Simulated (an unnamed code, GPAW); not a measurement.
# Polarising Mg/Ir(111) with a field along the normal

The dipole of the cell at several fields, atoms fixed. What does the strongest field give, and what length does the slope stand for?

How it was computed: GPAW 26.7.0, plane waves (400 eV), PAW setups, PBE, 13×13 mesh, a dipole layer in the vacuum; geometry relaxed without an applied field with the unnamed code. The cell's area is 6.39 Å², and e/ε0 = 180.95 V Å.

Results, with one row withheld:

```tsv
field (V/Å)	dipole (e Å)
−0.2	−0.0343
−0.1	0.0109
−0.05	0.0335
0.05	0.0786
0.1	0.1012
0.2	0.1463
0.3	?
```

**Question.** What is the dipole at 0.3 V/Å?

**Working.** A line through the 6 points has the slope α = 0.451 e Å per V/Å and the intercept p₀ = 0.0560 e Å (r.m.s. residual 2.7e−05). At 0.3 V/Å it gives p = 0.0560 + 0.451 × 0.3 = 0.1915 e Å; the run gives 0.1914 e Å, so the response stays linear to 0.1 % of the induced part. Dividing by ε0 and the area: α/(ε0 A) = 0.451 × 180.95 / 6.39 = 12.79 Å, against 9.34 Å between the outer nuclei.

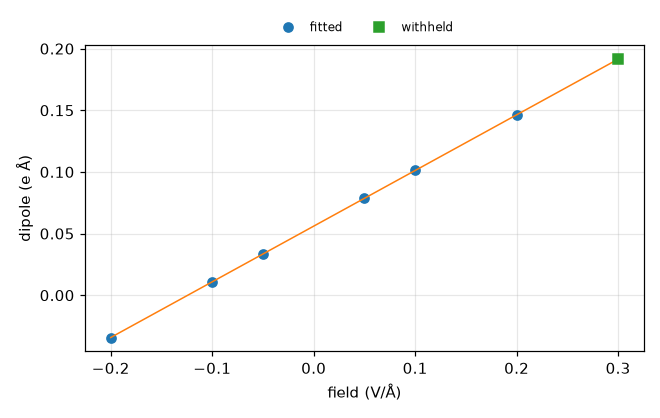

The line and the withheld run.

**Limits.** This is the electronic response alone; ions that move would add to it in polar layers. No run was spin-polarised, so magnetic states weren't tested. Spin-orbit coupling is left out, which matters for the heavier atoms here.

Measured cost (PBE, MgIr4, 5 atoms), on shared hosts:

| program | run | k-mesh | cutoff | hardware | runs | wall time |
| --- | --- | --- | --- | --- | --- | --- |
| unnamed code | relaxation of atoms | 13×13×1 | 420 eV | 2 threads of Intel Xeon 6975P-C (Granite Rapids) | 1 | 16 s |

[Logs are printed without paths, hosts, clocks, repeated set-up lines and the standing remarks that a program may print on its own settings, such as how far it seeks lower states.]
